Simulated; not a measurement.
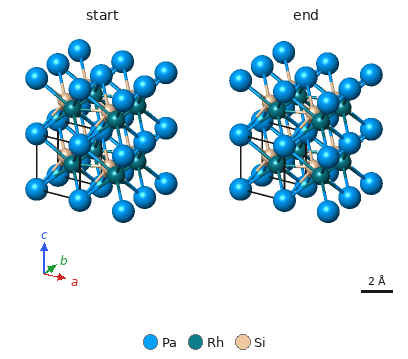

The structure of a crystal of PaSiRh (built on the BaPtSb type) (coarse preliminary run) before (left) and after (right) a relaxation, at one scale.

The picture is a ball-and-stick view of the cell of the calculation, repeated 2 × 2 × 2 with one cell outlined, seen slightly off an axis.

Case: volume 19.251 Å^3/atom.

All numbers below come from DFT PBEsol, scalar-relativistic, plane waves, PAW.

Input file:
```yaml
crystal:
  lattice:
    - [4.2600594581, 1.0e-10, 0.0]
    - [-2.1300297291, 3.6893197123, 0.0]
    - [0.0, 0.0, 3.6746771932]
  atoms:
    - { symbol: Pa, position: [0.0, 0.0, 0.0], spin: 0.05 }
    - { symbol: Rh, position: [0.6666666667, 0.3333333333, 0.5] }
    - { symbol: Si, position: [0.3333333333, 0.6666666667, 0.5] }
basis:
  ecutwfc: 420
  ecutrho_ratio: 4
kpoints:
  mp_grid: { grid: [6, 6, 4] }
hamiltonian:
  xc: pbesol
scf:
  occupations: { method: gaussian, width: 0.05 }
output:
  forces: true
  stress: true
  eigenvalues: true
  populations: true
magnetization:
  spin_polarized: true
relax:
  f_tol: 0.04
  max_steps: 40
  cell: { stress_tol: 0.4, fix: [volume] }
```

Launched with:
```bash
dft run input.yaml --threads 4 --pin off --max-ram 4096MiB --backend cpu --events-out ev --progress --plain --runs-dir out
```

What changed between the two?

After 1 accepted move (2 points after the start) the energy has fallen by 4.0 meV per atom. All forces vanish by symmetry, so only the cell relaxes. Pressure: −7.88 GPa at the start and −8.96 GPa at the end. The SCF was repeated once at an unchanged geometry on a basis and grid sized afresh for the cell, which shifted the energy by less than 0.05 meV per atom at most. No atom moves by more than 0.005 Å relative to the cell. The drawn cell changes at constant volume: a = b 4.260 → 4.303 Å (+1.0 %), c 3.675 → 3.602 Å (−2.0 %). Some distances before and after: Rh2–Si3 2.460 → 2.484 Å. The space group stays P-6m2 (No. 187). The program noted that the starting moments weren't kept.

Limits of the set-up: the k-point mesh is coarse for a cell with partly filled bands.

A run of the PBEsol fixed-volume relaxation behind this (3 atoms in its input) took 5.4 s (wall time) on 4 threads (processor not recorded). The program was a development build.
